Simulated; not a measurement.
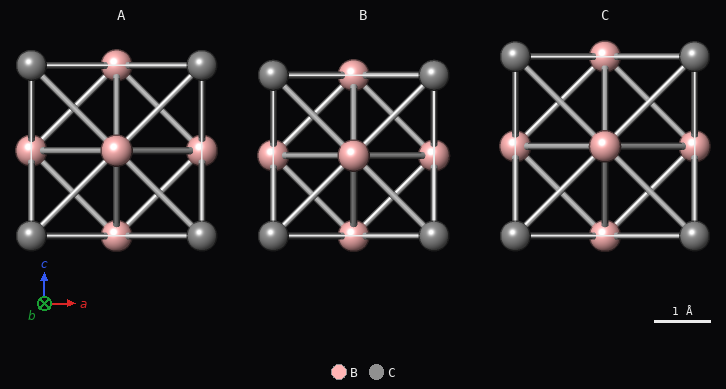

3 geometries from one relaxation of solid B3C (a generated structure, set up in Pm-3m) (coarse preliminary run), in shuffled order. Style: ball-and-stick. Shown: the cell of the calculation, along the b axis.

Level of theory: DFT PBE, scalar-relativistic, plane waves, PAW. Settings: plane-wave cutoff 420 eV; k-point mesh 6 × 6 × 6; occupations gaussian; smearing width 0.1 eV; no spin polarisation; cell and atoms relaxed; force threshold 0.04 eV/Å; at most 70 steps.

Order the frames from highest to lowest energy.

Answer. C, A, B. They are steps 0, 1, 6, at +341 meV per atom, +101 meV per atom relative to the last. No atom moves by more than 0.005 Å relative to the cell. Cell: a = b = c 3.242 → 2.905 Å (−10.4 %). Volume −28.0 %. Some distances before and after: B–B 2.292 → 2.054 Å, B–C 2.292 → 2.054 Å. The space group stays Pm-3m (No. 221). Over 4 accepted moves (6 points after the start) the energy falls by 341 meV per atom. All forces vanish by symmetry, so only the cell relaxes. The pressure goes from −36.88 to 0.10 GPa. The SCF was repeated twice at an unchanged geometry on a basis and grid sized afresh for the cell, which shifted the energy by 1.5 meV per atom at most.

Time and hardware: the PBE cell relaxation behind this (4 atoms in its input) took 3.6 s of wall time on one thread of Arm Neoverse V2, with a peak memory of 0.27 GiB. The command was `dft run input.yaml --threads 1 --pin off --max-ram 2560MiB --backend cpu --events-out ev --progress --plain --runs-dir out`. The host was shared, and the program was a development build.
